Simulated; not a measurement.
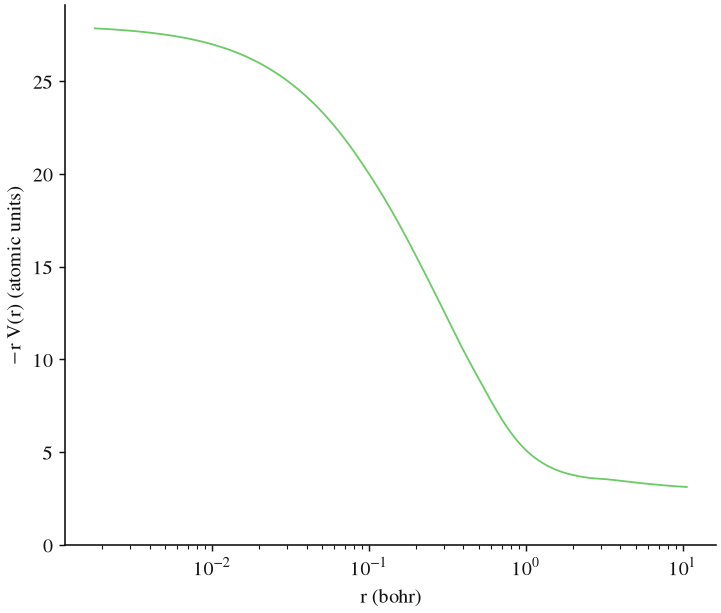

Ni³⁺ (Z = 28, 25 electrons); electrons: [Ar] 3d6.5 4d0.5 (3d: 5 up, 1.5 down, 4d: 0.5 up, 0 down). All numbers are computed, not measured: non-relativistic Kohn-Sham, BLYP, spin-polarised, spherical densities, point nucleus (the in-house radial solver).

The plot shows the screened charge −r V(r) of the Kohn-Sham potential of spin up.

> What does the plot show?

Close to the nucleus it reaches 27.9, near the nuclear charge 28. It falls through 15.5, midway between the nuclear and the ionic charge, at r = 0.20 bohr, and stands at 3.12 at the end of the plot (r = 11 bohr); the net charge is +3. The exact potential would level off one unit above the net charge.

Run time: the run behind this took 0.18 s of wall time on one thread (processor not recorded).
